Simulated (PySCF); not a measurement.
# Geometry relaxation of C$_{3}$H$_{3}$Br

- system: C$_{3}$H$_{3}$Br (Propargyl Bromide)
- method: PBE0-D3(BJ)/def2-SVP geometry optimisation, gas phase (PySCF 2.14.0)

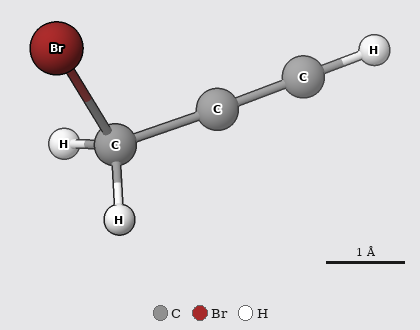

Figure 1. The input geometry (ball-and-stick view, seen at a tilt). Bond lengths as drawn: Br–C 1.98 Å, C–C 1.23 to 1.45 Å and C–H 1.02 to 1.08 Å.

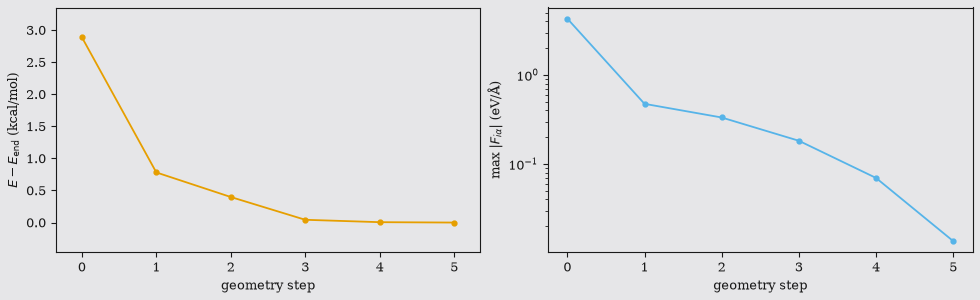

Figure 2. Progress of the relaxation, step by step (steps are counted from 0).

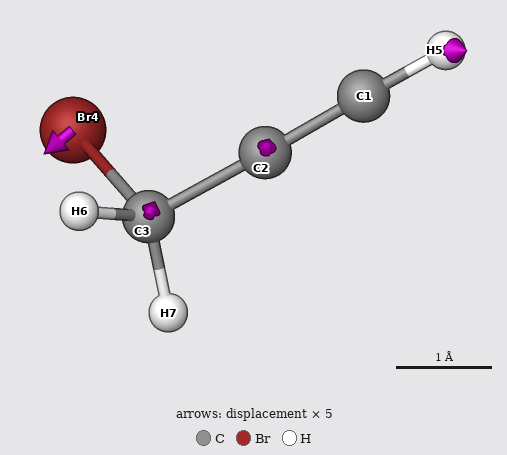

Figure 3. The starting structure with the displacements as pink arrows, magnified 5 times (ball-and-stick view, seen at a tilt). The two geometries are laid on each other by the best rigid fit. The atom that moves furthest after the best rigid fit is Br4 (0.081 Å). Largest moves by element: Br 0.081 Å, H 0.071 Å, C 0.043 Å. Among the contacts that change: C1–H5 1.019 → 1.075 Å, C3–Br4 1.981 → 1.956 Å, C1–C2 1.228 → 1.210 Å, C3–H6 1.081 → 1.098 Å. Among the angles that change: H6–C3–H7 112.7° → 109.0°, C2–C3–Br4 109.4° → 112.6°. Over 5 geometry steps the energy falls by 2.89 kcal/mol. The largest force component goes from 4.3 to 0.014 eV/Å. (Atoms are counted from 1 in the order of the input.)

The input and output of the run follow.

### The input
```
{"job": {"xc": "PBE0", "basis": "def2-SVP", "d3": "d3bj", "grid": 1, "maxiter": 30, "shake": 0.01, "kind": "geom"}, "charge": 0, "multiplicity": 1}
C      1.616300    -0.624650     0.362660
C      0.462940    -0.303750     0.087260
C     -0.886850     0.121690    -0.232760
Br    -1.016560     2.089990    -0.048520
H      2.573020    -0.899530     0.578500
H     -1.598700    -0.303580     0.460410
H     -1.116210    -0.109270    -1.257480
```

The first line tells a small driver script what to run in PySCF; the rest is the geometry in Å.

Launch command:
```bash
OMP_NUM_THREADS=1 python <driver script> task.json out
```

### Output
```
step   0  E = -2689.36127559  max force = 0.083616
step   1  E = -2689.36463620  max force = 0.009221
step   2  E = -2689.36524691  max force = 0.006477
step   3  E = -2689.36581275  max force = 0.003547
step   4  E = -2689.36587227  max force = 0.001356
step   5  E = -2689.36588175  max force = 0.000264
optimisation converged
```

### Trajectory as extended XYZ (Å, eV, eV/Å), 6 frames, from step=0 to step=5
```
7
Properties=species:S:1:pos:R:3:forces:R:3 step=0 energy=-73181.24782
C     1.6163   -0.6247    0.3627   -4.2997   1.1435  -1.0265
C     0.4629   -0.3038    0.0873    1.6370  -0.4374   0.4220
C    -0.8869    0.1217   -0.2328    1.2607   0.6859   0.5787
Br   -1.0166    2.0900   -0.0485   -0.1477  -0.3306  -0.0768
H     2.5730   -0.8995    0.5785    2.4946  -0.7219   0.5815
H    -1.5987   -0.3036    0.4604   -0.5372  -0.1958   0.2468
H    -1.1162   -0.1093   -1.2575   -0.4076  -0.1437  -0.7257
7
Properties=species:S:1:pos:R:3:forces:R:3 step=1 energy=-73181.33926
C     1.5641   -0.7720    0.3140    0.3365   0.4299   0.1609
C     0.4973   -0.2304    0.1115    0.0441  -0.4742  -0.0900
C    -0.8407    0.2140   -0.2001   -0.0899  -0.0623  -0.0709
Br   -1.0781    2.1428   -0.0462    0.0250   0.0840   0.0217
H     2.5737   -1.1027    0.5308   -0.3803  -0.0517  -0.0953
H    -1.5786   -0.2392    0.4803    0.0587   0.0425  -0.0702
H    -1.1032   -0.0420   -1.2400    0.0059   0.0317   0.1438
7
Properties=species:S:1:pos:R:3:forces:R:3 step=2 energy=-73181.35588
C     1.5709   -0.7546    0.3176    0.1475   0.3330   0.1003
C     0.4936   -0.2439    0.1033   -0.1086  -0.3188  -0.1051
C    -0.8438    0.2066   -0.2047    0.0352   0.0534   0.0252
Br   -1.0562    2.1426   -0.0392    0.0104   0.0043   0.0020
H     2.5670   -1.0978    0.5361   -0.0770  -0.0996  -0.0304
H    -1.5809   -0.2394    0.4767   -0.0020   0.0113  -0.0014
H    -1.1160   -0.0430   -1.2394   -0.0055   0.0164   0.0093
7
Properties=species:S:1:pos:R:3:forces:R:3 step=3 energy=-73181.37128
C     1.5829   -0.7175    0.3257   -0.0890   0.1044   0.0048
C     0.4822   -0.2766    0.0866   -0.1194  -0.0915  -0.0538
C    -0.8503    0.1925   -0.2116    0.0861   0.1224   0.0699
Br   -1.0109    2.1349   -0.0280   -0.0161  -0.0091  -0.0086
H     2.5615   -1.0880    0.5471    0.1824  -0.0796   0.0319
H    -1.5913   -0.2366    0.4738   -0.0306  -0.0256   0.0273
H    -1.1395   -0.0382   -1.2433   -0.0133  -0.0210  -0.0715
7
Properties=species:S:1:pos:R:3:forces:R:3 step=4 energy=-73181.37290
C     1.5844   -0.7115    0.3287   -0.0388   0.0195   0.0027
C     0.4781   -0.2868    0.0838   -0.0449  -0.0226  -0.0179
C    -0.8513    0.1919   -0.2123    0.0402   0.0697   0.0299
Br   -1.0040    2.1356   -0.0274   -0.0057  -0.0323  -0.0069
H     2.5650   -1.0860    0.5500    0.0694  -0.0196   0.0104
H    -1.5948   -0.2356    0.4727   -0.0149  -0.0081   0.0113
H    -1.1428   -0.0371   -1.2451   -0.0053  -0.0068  -0.0294
7
Properties=species:S:1:pos:R:3:forces:R:3 step=5 energy=-73181.37316
C     1.5841   -0.7110    0.3309   -0.0039  -0.0057   0.0036
C     0.4761   -0.2910    0.0840    0.0039  -0.0057   0.0000
C    -0.8514    0.1926   -0.2125    0.0006   0.0136   0.0010
Br   -1.0019    2.1341   -0.0286   -0.0002   0.0004  -0.0006
H     2.5674   -1.0840    0.5513    0.0000   0.0054  -0.0016
H    -1.5973   -0.2341    0.4715   -0.0007  -0.0034  -0.0021
H    -1.1425   -0.0361   -1.2464    0.0003  -0.0045  -0.0003
```

### Results in brief

```csv
quantity,value
outcome,converged
total energy,−2689.365882 hartree
dipole moment,1.59 D
point group,Cs
hardware,"1 CPU thread, shared host"
wall time,11 s
peak memory,0.36 GiB
```

Hardware: one thread of Intel Xeon 6975P-C. The machine was shared with other jobs.
